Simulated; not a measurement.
## Ni: single-point calculation

System: Ni (Im-3m, 1 atom in the cell).
Method: DFT, LDA, dispersion d3bj, all-electron LAPW.

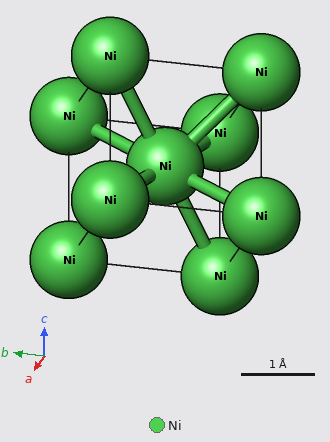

Figure 1. The structure as given in the input (ball-and-stick view of the cell 2 times as large as that of the calculation, set on its symmetry axes, seen at an oblique angle). An atom can appear more than once, as a periodic image.

Input file:
```yaml
crystal:
  lattice:
    - [-1.0802272327, 1.0802272327, 1.0802272327]
    - [1.0802272327, -1.0802272327, 1.0802272327]
    - [1.0802272327, 1.0802272327, -1.0802272327]
  atoms:
    - { symbol: Ni, position: [0.0, 0.0, 0.0], spin: 1.0 }
  symmetry: { detect: false }
magnetization:
  spin_polarized: true
kpoints:
  mp_grid: { grid: [22, 22, 22] }
scf:
  occupations: { method: fermi_dirac, width: 0.1 }
hamiltonian:
  xc: lda
  pseudopotentials: { kind: all_electron, lapw: { basis_error: 0.001 } }
  dispersion: d3bj
output:
  forces: true
  stress: true
  eigenvalues: true
  populations: true
```

Hardware: 1 thread of Arm Neoverse V2, 24 GiB of memory available, shared host.

Launched with:
```bash
dft run input.yaml --threads 1 --pin off --max-ram 3072MiB --backend cpu --events-out ev --progress --plain --runs-dir out
```

Log:
```
Warning: the engine holds no damping parameters fitted to this dispersion correction and functional, so the run takes those fitted to pbe (hamiltonian.dispersion, under Limitations)
Ni: projections on atomic orbitals take those of the free atom 1s2 2s2 2p6 3s2 3p6 3d8 4s2, of charge +0.00 (hamiltonian.pseudopotentials.projection_atoms)
LAPW: plane waves up to 12.487 Å⁻¹, error target 1.0e-3 eV per atom; small_component_spin mean_spin; Ni in spheres of 0.936 Å, 18 of its electrons in bands, Dirac shells [] (how accurate: hamiltonian.pseudopotentials.lapw.basis_error, Limitations)
Engine: dft, aarch64-unknown-linux-gnu
Pseudopotentials: kind: all_electron
Pseudopotential: Ni, LAPW, valence charge 18, lapw/all_electron/scalar/gaussian/Ni, Koelling and Harmon's equation, gaussian nucleus
Functional definition: SPW92
  exchange = slater_x
  correlation = pw_c
Error: memory limit exceeded: the `scf loop` phase needs 5.26 GiB against the run's memory maximum of 3.00 GiB; largest carriers: full-potential states 2.15 GiB, full-potential basis 1.69 GiB, wavefunctions 0.81 GiB, unmodelled-tail allowance 0.28 GiB, open shells' solve in a pass 0.19 GiB; a smaller basis.ecutwfc or, where none is typed, a larger hamiltonian.pseudopotentials.lapw.basis_error lowers the `full-potential` rows, and so do fewer k-points and bands; a spill directory would not be enough: with 10656 of 10656 wavefunction blocks spilled the largest phase would still need 4.46 GiB
with nothing else changed it takes a maximum of at least 5.27 GiB, with nothing to spare, and 5.80 GiB leaves up to a tenth: --max-ram 5.80GiB where that set the maximum, else more of the term that did, and with no share typed, where 5.80 GiB is over 0.88 of the host's memory or its container's limit, a share of 0.88 or more that holds the maximum too (--max-ram-frac F), where one does; The budget is ten elevenths of this run's memory maximum, which was set by `override`, `--max-ram`. Only more of that lifts it, as far as the next of its terms, where there is one: `probe`, the memory found free on the host or within its container's limit (plus what this process already holds); `hard-limit-fraction`, `--max-ram-frac`'s share of the host's memory or its container's limit, at most the whole. Or run on fewer --threads (every phase holds memory for each worker), or reduce the deck (k-points, bands, cutoff, basis.xc_grid; a resume cannot: its deck is fixed); --dry-run prints the memory plan (there is none under scf.eigensolver.kind: dense, nor of a phonons: deck that is refused for the q-mesh of its integrals; under relax.cell it leaves out what runs after the relaxation; the manual's page Python interface lists what else it leaves out, under The engine at run.memory_plan())
```

What the run reported:

```tsv
quantity	value
outcome	refused by the program
space group (tolerance 0.01 Å)	Im-3m (229)
```

Settings chosen away from the usual ones: hamiltonian.dispersion = "d3bj", crystal.symmetry = {"detect": false}. The program refused the input: “memory limit exceeded: the `scf loop` phase needs 5.26 GiB against the run's memory maximum of 3.00 GiB; largest carriers: full-potential states 2.15 GiB, full-potential basis 1.69 GiB, wavefunctions 0.81 GiB, unmodelled-tail allowance 0.28 GiB, open shells' solve in a pass 0.19 GiB …”

Time and hardware: the run behind this lasted 0.99 s of wall time on one thread of Arm Neoverse V2. The machine was shared with other jobs. The program was a development build.
